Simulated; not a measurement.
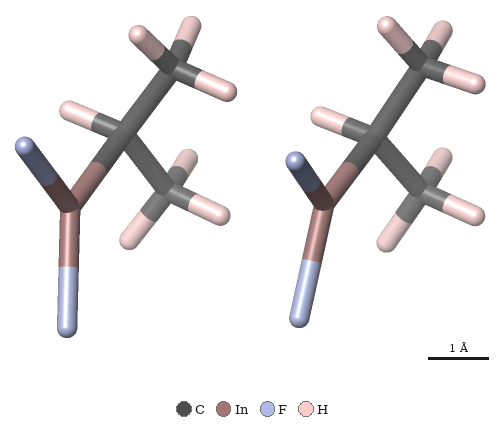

Two geometries of C3H7F2In, drawn at one scale. One is the start of a relaxation, the other its converged end. The picture is a stick view, seen from a free direction.

Theory: RKS PBE0-D4/def2-TZVP. Settings: force threshold 0.005 eV/Å; at most 150 steps.

Q: Which geometry has the lower energy?

A: The right one is the relaxed one. The start comes from GFN2-xTB. The energy falls by 6.30 kcal/mol in 20 accepted moves (22 points after the start). Largest force component: 1.2 eV/Å at the start, 0.0036 eV/Å at the end. The line search rejected the trial steps at points 11, 13 of the run, counted from 0. The forces were under the threshold at step 7 (counted from 0), but the run went on from there. The atom that moves furthest after the best rigid fit is an F atom (0.42 Å). By element the largest moves are F 0.42 Å, H 0.21 Å, C 0.12 Å, In 0.08 Å. Near-neighbour distances that change, for instance: C–In 2.343 → 2.158 Å, F–In 2.022 → 1.949 Å, C–C 1.499 → 1.521 Å. Bond angles that change, for instance: C–In–F 118.1° → 126.7°, F–In–F 114.2° → 106.4°, C–C–In 106.4° → 111.1°.

The PBE0-D4/def2-TZVP relaxation behind this (13 atoms in its input) took 2.3 min (wall time) on 4 threads of Arm Neoverse V1. The command was `dft run in.yaml --threads 4 --pin off --events-out ev --progress --plain --max-ram 11315MiB`. The host was shared with other jobs. The program was a development build.
